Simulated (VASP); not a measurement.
## A slab model of F-SiC-F chair under F-SiC-H chair, AB

Wanted: how F-SiC-F chair under F-SiC-H chair, AB relaxes, and what it costs to take an electron out.

Program: VASP 6.6.1. Level of theory: PBEsol with D3(BJ); plane waves and PAW (F, C, Si, H). Results are calculated unless marked as measured.

### 1. The starting structure

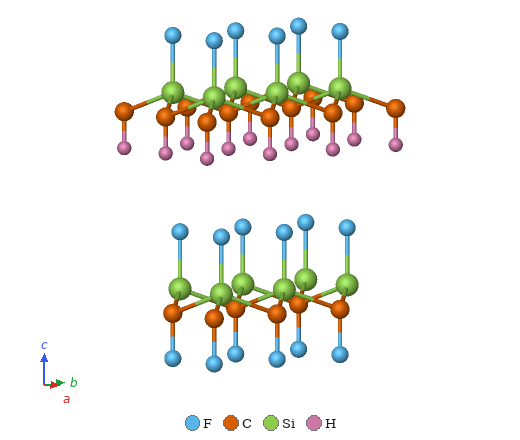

The starting structure, seen from the side, with the c axis up (fluorine blue, carbon orange, silicon green, hydrogen pink). 2×3×1 cells are drawn. Some periodic images of atoms are drawn too.

The cell holds 8 atoms: 3 F, 2 C, 2 Si and 1 H. Cell: a = 3.086 Å, b = 3.086 Å, c = 27.507 Å, α = 90.0°, β = 90.0°, γ = 120.0°. Vacuum lies along c.

Structure file:

```xyz
8
Lattice="3.0855 0.0000 0.0000 -1.5428 2.6721 0.0000 0.0000 0.0000 27.5067" Properties=species:S:1:pos:R:3
F     1.5428    0.8907    9.0000
F     0.0000    1.7814   12.6333
F     1.5428    0.8907   18.5067
C     1.5428    0.8907   10.3300
C     0.0000    0.0000   16.2033
Si    0.0000    1.7814   10.9533
Si    1.5428    0.8907   16.8267
H     0.0000    0.0000   15.1333
```

### 2. Relaxing the slab

The sheet's cell relaxes in its plane with the atoms, while the vacuum is kept.

File INCAR:

```
SYSTEM = Si2HC2F3
PREC = Normal
ENCUT = 520
EDIFF = 1E-05
NELM = 120
ISMEAR = -1
SIGMA = 0.05
LREAL = .FALSE.
ALGO = Fast
GGA = PS
IVDW = 12
NBANDS = 27
LORBIT = 11
LWAVE = .FALSE.
LCHARG = .FALSE.
KPAR = 4
LASPH = .TRUE.
IBRION = 2
NSW = 40
ISIF = 3
EDIFFG = -0.02
POTIM = 0.4
IDIPOL = 3
LDIPOL = .TRUE.
DIPOL = 0.5 0.5 0.498
LATTICE_CONSTRAINTS = .TRUE. .TRUE. .FALSE.
```

File POSCAR:

```
Si2HC2F3
1.0
    3.0855000000      0.0000000000      0.0000000000
   -1.5427500000      2.6721213834      0.0000000000
    0.0000000000      0.0000000000     27.5066666667
F C Si H
3 2 2 1
Direct
    0.6666666667      0.3333333333      0.3271934077
    0.3333333333      0.6666666667      0.4592825982
    0.6666666667      0.3333333333      0.6728065923
    0.6666666667      0.3333333333      0.3755453223
    0.0000000000      0.0000000000      0.5890693165
    0.3333333333      0.6666666667      0.3982064954
    0.6666666667      0.3333333333      0.6117304896
    0.0000000000      0.0000000000      0.5501696558
```

File KPOINTS:

```
Automatic mesh
0
Gamma
12 12 1
0 0 0
```

The projector-augmented-wave data sets are F, C, Si and H (PBE family, release 64).

The run is started by

```console
$ mpirun -np 4 vasp_std
```

Log:

```text
[banner, memory and clock lines left out]
running    4 mpi-ranks, on    1 nodes
[...]
|                                                                             |
|               ----> ADVICE to this user running VASP <----                  |
|                                                                             |
|     You enforced a specific xc type in the INCAR file but a different       |
|     [... a line on the potential file left out ...]
|     I HOPE YOU KNOW WHAT YOU ARE DOING!                                     |
|                                                                             |

 LDA part: xc-table for (Slater+PW92), standard interpolation
 POSCAR, INCAR and KPOINTS ok, starting setup
[...]
entering main loop
       N       E                     dE             d eps       ncg     rms          rms(c)
DAV:   1     0.321181787616E+03    0.32118E+03   -0.16775E+04  1034   0.114E+03
DAV:   2    -0.147008478098E+02   -0.33588E+03   -0.32373E+03  1380   0.280E+02
DAV:   3    -0.529912199739E+02   -0.38290E+02   -0.38095E+02  1257   0.103E+02
DAV:   4    -0.537413078287E+02   -0.75009E+00   -0.74808E+00  1345   0.164E+01
[...]
RMM:  18    -0.491448999511E+02   -0.24392E-04   -0.19682E-06   605   0.703E-03    0.148E-03
RMM:  19    -0.491449158764E+02   -0.15925E-04   -0.10984E-06   476   0.485E-03    0.919E-04
RMM:  20    -0.491449202186E+02   -0.43422E-05   -0.59826E-07   464   0.431E-03
   1 F= -.49708595E+02 E0= -.49705888E+02  d E =-.497086E+02
[... from here on, the cycles between the ionic steps are left out ...]
   2 F= -.49385320E+02 E0= -.49383370E+02  d E =0.323275E+00
   4 F= -.50082232E+02 E0= -.50079940E+02  d E =-.373637E+00
   7 F= -.50132101E+02 E0= -.50129915E+02  d E =-.144982E-01
  10 F= -.50133580E+02 E0= -.50131431E+02  d E =-.124533E-02
  13 F= -.50133696E+02 E0= -.50131505E+02  d E =-.115328E-03
  16 F= -.50133945E+02 E0= -.50131753E+02  d E =-.692320E-04
  19 F= -.50134585E+02 E0= -.50132392E+02  d E =-.709342E-03
  22 F= -.50134710E+02 E0= -.50132510E+02  d E =-.112943E-03
  25 F= -.50135868E+02 E0= -.50133672E+02  d E =-.127079E-02
  28 F= -.50142732E+02 E0= -.50140392E+02  d E =-.813513E-02
  31 F= -.50145246E+02 E0= -.50142855E+02  d E =-.520369E-03
  34 F= -.50151994E+02 E0= -.50149369E+02  d E =-.726842E-02
  37 F= -.50159091E+02 E0= -.50156484E+02  d E =-.692947E-02
  39 F= -.50159107E+02 E0= -.50156429E+02  d E =-.694540E-02
  40 F= -.50159135E+02 E0= -.50156464E+02  d E =-.697274E-02
[...]
```

Wall time 4.2 min (4 MPI ranks of Intel Xeon 6975P-C (Granite Rapids), shared host); peak memory 1.2 GiB.

The logs omit lines about the potential files and the build; timing stands in the text.

Parts of OUTCAR (step 2):

```text
 Edisp (eV)   -0.60349

 dipolmoment           0.000000      0.000000      0.146182 electrons x Angstroem

 k-point     1 :       0.0000    0.0000    0.0000
  band No.  band energies     occupation
    ...
     16      -5.1025      2.00000
     17      -5.1025      2.00000
     18      -3.3635      1.97251
     19      -3.0995      0.53527
     20      -3.0995      0.53525
     21       0.7700      0.00000
     22       2.2203      0.00000
     23       2.2957      0.00000
     24       2.3849      0.00000
     25       2.3849      0.00000
    ...

 Edisp (eV)   -0.60299

  Total       0.07463     0.07463     0.74342     0.00000    -0.00000     0.00000
  in kB       0.51787     0.51787     5.15880     0.00000    -0.00000     0.00000
  external pressure =        2.06 kB  Pullay stress =        0.00 kB

 POSITION                                       TOTAL-FORCE (eV/Angst)
 -----------------------------------------------------------------------------------
      1.55662      0.89872      9.33992         0.000000      0.000000     -0.072058
     -0.00000      1.79743     12.93758         0.000000     -0.000000      0.119357
      1.55662      0.89872     18.04797        -0.000000     -0.000000      0.126793
      1.55662      0.89872     10.77515        -0.000000      0.000000     -0.083749
      0.00000      0.00000     15.90361         0.000000     -0.000000     -0.066297
     -0.00000      1.79743     11.33079         0.000000     -0.000000      0.013441
      1.55662      0.89872     16.45368         0.000000     -0.000000      0.084559
      0.00000      0.00000     14.79797         0.000000     -0.000000     -0.122046
 -----------------------------------------------------------------------------------
    total drift:                               -0.000018     -0.000031     -0.002515

  FREE ENERGIE OF THE ION-ELECTRON SYSTEM (eV)
  ---------------------------------------------------
  free  energy   TOTEN  =       -50.1591346997 eV

  energy  without entropy=      -50.1537928120  energy(sigma->0) =      -50.15646376

 vacuum level on the upper side and lower side of the slab         5.644         2.452

[... 19 further parts left out ...]
[key lines of the parts left out:]
E-fermi :  -3.1498
```

CONTCAR:

```
Si2HC2F3
   1.00000000000000
     3.1132478166256332   -0.0000000000000012    0.0000000000000000
    -1.5566239083128173    2.6961516974979598    0.0000000000000000
     0.0000000000000000    0.0000000000000000   27.5066666666999993
  F               C               Si              H
     3     2     2     1
Direct
     0.6666666667000030    0.3333333332999970    0.3395511065922830
     0.3333333332999970    0.6666666667000030    0.4703433041514690
     0.6666666667000030    0.3333333332999970    0.6561307357889623
     0.6666666667000030    0.3333333332999970    0.3917286386754139
     0.0000000000000000    0.0000000000000000    0.5781729841656125
     0.3333333332999970    0.6666666667000030    0.4119287921451196
     0.6666666667000030    0.3333333332999970    0.5981708019928254
     0.0000000000000000    0.0000000000000000    0.5379775142883070
```

Relaxation path (22 of 40):

```
step  energy less that of the first step (eV)  largest force (eV/Å)  pressure (GPa)  volume (Å³)
   1                                   0.0000                3.7939           -0.09       226.79
   3                                  -0.3736                0.7682           -0.78       227.60
   5                                  -0.4076                0.7354           -0.20       228.86
   7                                  -0.4235                0.2038           -0.04       230.35
   8                                  -0.4237                0.1907           -0.02       230.23
  10                                  -0.4250                0.0515           -0.06       230.52
  12                                  -0.4251                0.0217           -0.10       230.62
  14                                  -0.4252                0.0394           -0.14       230.79
  16                                  -0.4253                0.0347           -0.20       231.11
  18                                  -0.4258                0.0995           -0.20       231.14
  20                                  -0.4260                0.2002           -0.22       231.17
  21                                  -0.4260                0.2005           -0.22       231.17
  23                                  -0.4263                0.1976           -0.21       231.16
  25                                  -0.4273                0.1754           -0.18       231.10
  27                                  -0.4307                0.1352           -0.03       230.90
  29                                  -0.4359                0.4581            0.54       230.07
  31                                  -0.4367                0.3544            0.45       230.22
  33                                  -0.4405                0.2919            0.46       230.13
  34                                  -0.4434                0.2304            0.49       230.01
  36                                  -0.4463                0.2451            0.43       230.18
  38                                  -0.4505                0.1254            0.22       230.85
  40                                  -0.4505                0.1268            0.21       230.89
```

| cell as run | before | after | change |
| --- | --- | --- | --- |
| a (Å) | 3.086 | 3.113 | +0.9 % |
| b (Å) | 3.086 | 3.113 | +0.9 % |

The atoms that moved most (Å, along periodic axes as changes of fractional coordinates times the final cell, across vacuum about the mean position):

| atom | dx | dy | dz | length |
| --- | --- | --- | --- | --- |
| F3 | 0.000 | 0.000 | -0.459 | 0.459 |
| C4 | 0.000 | 0.000 | 0.445 | 0.445 |
| Si6 | 0.000 | 0.000 | 0.377 | 0.377 |
| Si7 | 0.000 | 0.000 | -0.373 | 0.373 |
| F1 | 0.000 | 0.000 | 0.340 | 0.340 |
| H8 | 0.000 | 0.000 | -0.335 | 0.335 |
| F2 | 0.000 | 0.000 | 0.304 | 0.304 |
| C5 | 0.000 | 0.000 | -0.300 | 0.300 |

The relaxed structure:

```
F C Si H
1.0
     3.11325    0.00000    0.00000
    -1.55662    2.69615    0.00000
     0.00000    0.00000   27.50667
F C Si H
3 2 2 1
Direct
  0.66667 0.33333 0.33955
  0.33333 0.66667 0.47034
  0.66667 0.33333 0.65613
  0.66667 0.33333 0.39173
  0.00000 0.00000 0.57817
  0.33333 0.66667 0.41193
  0.66667 0.33333 0.59817
  0.00000 0.00000 0.53798
```

The run used up its steps with a largest force of 0.13 eV/Å at its last finished step, so it is continued.

(Part 1 of 4 ends here.)

[Lines on the potential files, build, host, timing and source positions are cut from VASP's logs without a mark.]

[Logs are printed without paths, hosts, clocks, repeated set-up lines and the standing remarks that a program may print on its own settings, such as how far it seeks lower states.]

[Hosts, paths, dates, database ids (printed as entryN), source tags and the programs' standing remarks are cut or masked in the printed files.]

[Runs that stopped without an error message from VASP are left out.]

[In band tables of VASP the shares of atoms and orbitals are scaled to a sum of 1 inside the atoms' spheres.]
